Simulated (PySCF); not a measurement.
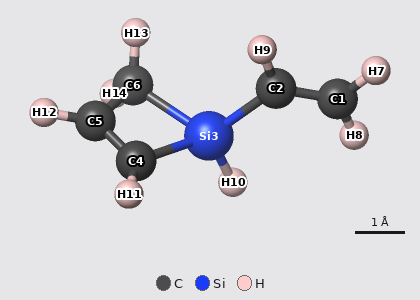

*The input geometry (ball-and-stick view, seen at a tilt; atoms are numbered from 1 in the order of the input).*

Bond lengths as drawn: C–C 1.30 to 1.51 Å, C–H 1.05 to 1.10 Å, C–Si 1.87 to 1.95 Å and H–Si 1.46 Å.

## Geometry relaxation of C5H8Si

- system: C5H8Si
- method: PBE0-D3(BJ)/def2-SVP geometry optimisation, gas phase (PySCF 2.14.0)

It belongs to a series of runs on one base structure; here: constitutional isomer.

Input:
```
{"job": {"xc": "PBE0", "basis": "def2-SVP", "d3": "d3bj", "grid": 1, "shake": 0.01, "kind": "geom"}, "charge": 0, "multiplicity": 1}
C     -2.770240     0.335210    -0.068510
C     -1.508860     0.662770    -0.064520
Si    -0.134980    -0.575110    -0.325960
C      1.354480    -0.036550    -1.432010
C      2.195540     0.028460    -0.436500
C      1.432720    -0.338960     0.810990
H     -3.557320     1.094750     0.072930
H     -3.113710    -0.645540    -0.231810
H     -1.221200     1.706600     0.115030
H     -0.626670    -1.942450    -0.446480
H      1.495670     0.159050    -2.463010
H      3.249710     0.307860    -0.444380
H      1.381720     0.459770     1.549830
H      1.815990    -1.230920     1.306850
```

The first line tells a small driver script what to run in PySCF; the rest is the geometry in Å.

Hardware: 1 CPU thread, shared host.

Run as:
```bash
OMP_NUM_THREADS=1 python <driver script> task.json out
```

The program's output:
```
step   0  E = -484.18107481  max force = 0.054494
step   1  E = -484.19199966  max force = 0.006766
step   2  E = -484.19226593  max force = 0.002683
step   3  E = -484.19235334  max force = 0.001198
step   4  E = -484.19236909  max force = 0.000477
step   5  E = -484.19237229  max force = 0.000386
optimisation converged
```

Trajectory as extended XYZ (Å, eV, eV/Å), 6 frames, from step=0 to step=5:
```
14
Properties=species:S:1:pos:R:3:forces:R:3 step=0 energy=-13175.23813
C    -2.7702    0.3352   -0.0685   -1.9754   1.4251   0.2076
C    -1.5089    0.6628   -0.0645    2.2633   0.2031  -0.0167
Si   -0.1350   -0.5751   -0.3260    2.0163   1.2715   0.0546
C     1.3545   -0.0365   -1.4320   -2.8022  -0.5888  -1.1394
C     2.1955    0.0285   -0.4365    0.7855   0.0057   2.0323
C     1.4327   -0.3390    0.8110   -0.3181  -0.2184  -0.0028
H    -3.5573    1.0947    0.0729    0.0840  -0.1831   0.0410
H    -3.1137   -0.6455   -0.2318   -0.5145  -1.6583  -0.2634
H    -1.2212    1.7066    0.1150    0.0149   0.0043  -0.0541
H    -0.6267   -1.9425   -0.4465   -0.4009  -0.5916  -0.1172
H     1.4957    0.1590   -2.4630    0.4393   0.2926  -1.3083
H     3.2497    0.3079   -0.4444    0.3144   0.0765  -0.1034
H     1.3817    0.4598    1.5498   -0.0347   0.3333   0.3753
H     1.8160   -1.2309    1.3069    0.1281  -0.3720   0.2945
14
Properties=species:S:1:pos:R:3:forces:R:3 step=1 energy=-13175.53541
C    -2.8805    0.2143    0.1667    0.1230  -0.3408  -0.0873
C    -1.5855    0.5597    0.1684   -0.1281   0.0524   0.0890
Si   -0.1671   -0.6232   -0.0713    0.2791  -0.0553  -0.3434
C     1.1936   -0.1305   -1.2791   -0.0561   0.0133   0.3076
C     2.0863   -0.0558   -0.2616   -0.1739  -0.0095  -0.3479
C     1.3877   -0.4137    1.0307   -0.1167   0.0031   0.1491
H    -3.6796    0.9430    0.3205   -0.0822   0.1022  -0.0023
H    -3.2075   -0.8268    0.0009    0.1093   0.2126   0.0721
H    -1.3382    1.6172    0.3254    0.0029   0.0557   0.0160
H    -0.7453   -2.0013   -0.2071    0.0270   0.0280   0.0459
H     1.3754    0.0794   -2.3392    0.0121  -0.0414   0.1267
H     3.1490    0.2202   -0.3386    0.0121  -0.0063   0.0105
H     1.3646    0.4022    1.7738    0.0050  -0.0125  -0.0151
H     1.7855   -1.3116    1.5334   -0.0135  -0.0015  -0.0209
14
Properties=species:S:1:pos:R:3:forces:R:3 step=2 energy=-13175.54266
C    -2.8546    0.1997    0.1681   -0.0828   0.0644   0.0146
C    -1.5766    0.5962    0.1732    0.0224  -0.1019   0.0339
Si   -0.1722   -0.6035   -0.0817    0.1380   0.0475  -0.0579
C     1.1829   -0.1255   -1.2759   -0.0094   0.0239  -0.0167
C     2.0783   -0.0660   -0.2663   -0.0241   0.0010  -0.0484
C     1.3737   -0.4140    1.0284   -0.0244  -0.0306   0.1089
H    -3.6865    0.9003    0.3060   -0.0062  -0.0060   0.0126
H    -3.1314   -0.8523    0.0235    0.0147   0.0368  -0.0082
H    -1.3452    1.6591    0.3299   -0.0460  -0.0294  -0.0358
H    -0.7612   -1.9756   -0.2067   -0.0166   0.0141   0.0151
H     1.3697    0.0805   -2.3324    0.0162  -0.0179   0.0025
H     3.1457    0.1924   -0.3443    0.0014   0.0005   0.0011
H     1.3598    0.4009    1.7718    0.0069  -0.0018  -0.0116
H     1.7561   -1.3192    1.5293    0.0097  -0.0006  -0.0099
14
Properties=species:S:1:pos:R:3:forces:R:3 step=3 energy=-13175.54503
C    -2.8672    0.2064    0.1736   -0.0269   0.0017   0.0090
C    -1.5807    0.5751    0.1702    0.0096   0.0374   0.0219
Si   -0.1626   -0.6114   -0.0886   -0.0380   0.0018   0.0124
C     1.1880   -0.1237   -1.2788   -0.0332   0.0215  -0.0399
C     2.0789   -0.0605   -0.2670    0.0616   0.0099   0.0362
C     1.3761   -0.4140    1.0289   -0.0254  -0.0087   0.0357
H    -3.6862    0.9223    0.3167    0.0425  -0.0152   0.0058
H    -3.1633   -0.8385    0.0319   -0.0202  -0.0414  -0.0151
H    -1.3472    1.6376    0.3211    0.0128   0.0087  -0.0198
H    -0.7418   -1.9872   -0.2093   -0.0117  -0.0099  -0.0020
H     1.3788    0.0811   -2.3340    0.0116  -0.0068  -0.0195
H     3.1452    0.2034   -0.3427    0.0033  -0.0028  -0.0021
H     1.3564    0.4002    1.7726    0.0078   0.0042  -0.0101
H     1.7641   -1.3177    1.5281    0.0063  -0.0006  -0.0124
14
Properties=species:S:1:pos:R:3:forces:R:3 step=4 energy=-13175.54546
C    -2.8666    0.2016    0.1761    0.0044   0.0245   0.0097
C    -1.5819    0.5776    0.1705    0.0080  -0.0149  -0.0009
Si   -0.1642   -0.6084   -0.0891    0.0024   0.0066  -0.0094
C     1.1885   -0.1215   -1.2801   -0.0151   0.0088   0.0042
C     2.0797   -0.0606   -0.2673    0.0180   0.0031   0.0061
C     1.3753   -0.4131    1.0286   -0.0138  -0.0042   0.0085
H    -3.6824    0.9183    0.3252   -0.0126  -0.0124  -0.0027
H    -3.1629   -0.8438    0.0305    0.0024  -0.0043   0.0044
H    -1.3506    1.6412    0.3175   -0.0014   0.0008  -0.0023
H    -0.7458   -1.9839   -0.2089   -0.0035  -0.0006  -0.0031
H     1.3812    0.0814   -2.3358    0.0052  -0.0068  -0.0029
H     3.1468    0.2002   -0.3428    0.0002  -0.0016  -0.0011
H     1.3584    0.4014    1.7719    0.0033   0.0027  -0.0042
H     1.7630   -1.3175    1.5266    0.0025  -0.0016  -0.0063
14
Properties=species:S:1:pos:R:3:forces:R:3 step=5 energy=-13175.54555
C    -2.8656    0.2000    0.1808    0.0120  -0.0185   0.0052
C    -1.5825    0.5820    0.1700   -0.0128  -0.0079  -0.0036
Si   -0.1656   -0.6041   -0.0913    0.0199   0.0089  -0.0080
C     1.1893   -0.1190   -1.2812    0.0059   0.0050   0.0111
C     2.0810   -0.0612   -0.2680   -0.0177  -0.0041  -0.0057
C     1.3741   -0.4127    1.0273    0.0028  -0.0007  -0.0023
H    -3.6885    0.9079    0.3306   -0.0045   0.0149   0.0005
H    -3.1541   -0.8484    0.0386    0.0024   0.0052   0.0044
H    -1.3532    1.6466    0.3132   -0.0052  -0.0002  -0.0010
H    -0.7499   -1.9788   -0.2114    0.0012   0.0043  -0.0043
H     1.3844    0.0820   -2.3371   -0.0007  -0.0046   0.0030
H     3.1492    0.1955   -0.3429   -0.0028  -0.0012  -0.0009
H     1.3598    0.4018    1.7706   -0.0001   0.0002   0.0010
H     1.7600   -1.3186    1.5237   -0.0005  -0.0013   0.0005
```

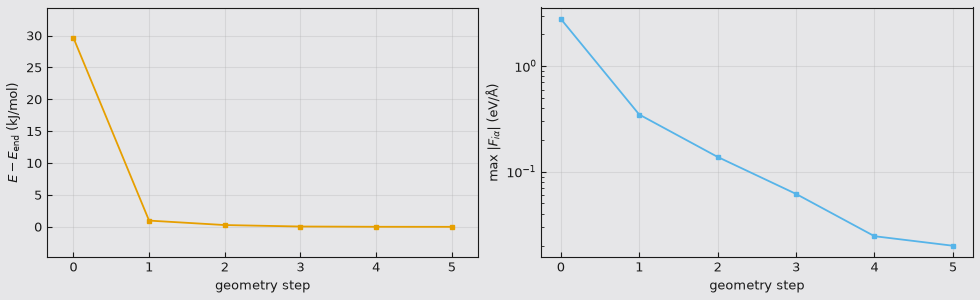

*Progress of the relaxation, step by step (steps are counted from 0).*

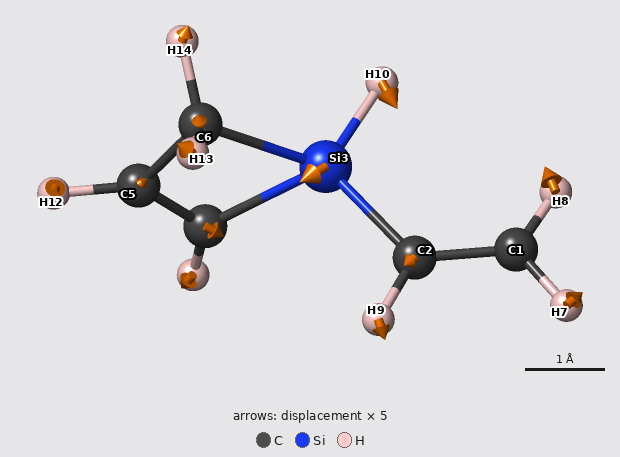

*The starting structure with the displacements as orange arrows, magnified 5 times (ball-and-stick view, seen at a tilt). The two geometries are laid on each other by the best rigid fit.*

The energy falls by 29.7 kJ/mol in 5 geometry steps. The largest force component goes from 2.8 to 0.02 eV/Å. Si3 moves most after the best rigid fit: 0.090 Å. By element the largest moves are Si 0.090 Å, H 0.086 Å, C 0.058 Å. Among the contacts that change: Si3–C4 1.932 → 1.867 Å, C4–C5 1.305 → 1.351 Å, C1–H8 1.052 → 1.097 Å, Si3–H10 1.458 → 1.499 Å. Among the angles that change: Si3–C4–H11 135.4° → 142.5°, C2–Si3–H10 112.6° → 107.3°, C4–Si3–C6 71.4° → 76.3°. (Atoms are counted from 1 in the order of the input.)

Results in brief:

| quantity | value |
| --- | --- |
| outcome | converged |
| total energy | −484.192372 hartree |
| dipole moment | 0.54 D |
| point group | C1 |
| wall time | 39 s |
| peak memory | 0.5 GiB |

Hardware used: one thread of Arm Neoverse V1. The machine was shared with other jobs.
